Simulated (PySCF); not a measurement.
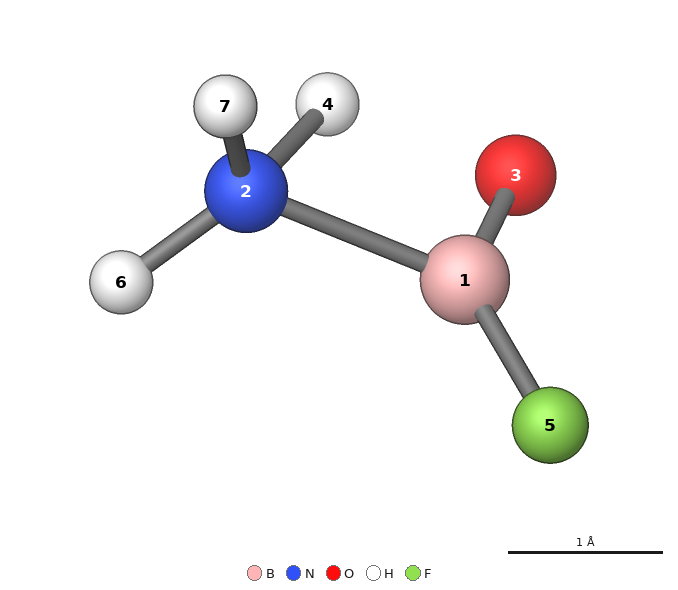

Figure made from data computed with PySCF.

The view is orthographic, and the bar gives the scale. Geometry: start.

Reconstruct the coordinates (Å) as seen: x to the right, y up, z towards the viewer, origin at the mean of the atomic positions.

```xyz
7
BFH3NO
B    0.75  -0.37  -0.09
N   -0.68   0.21   0.23
O    1.08   0.31  -1.13
H   -0.15   0.78  -0.82
F    1.30  -1.31   0.64
H   -1.49  -0.38   0.10
H   -0.81   0.76   1.07
```

Time and hardware: the PBE0-D4/def2-SVP run behind this (7 atoms in its input) needed 35 s on 4 threads of Arm Neoverse V2. The host was shared with other jobs.
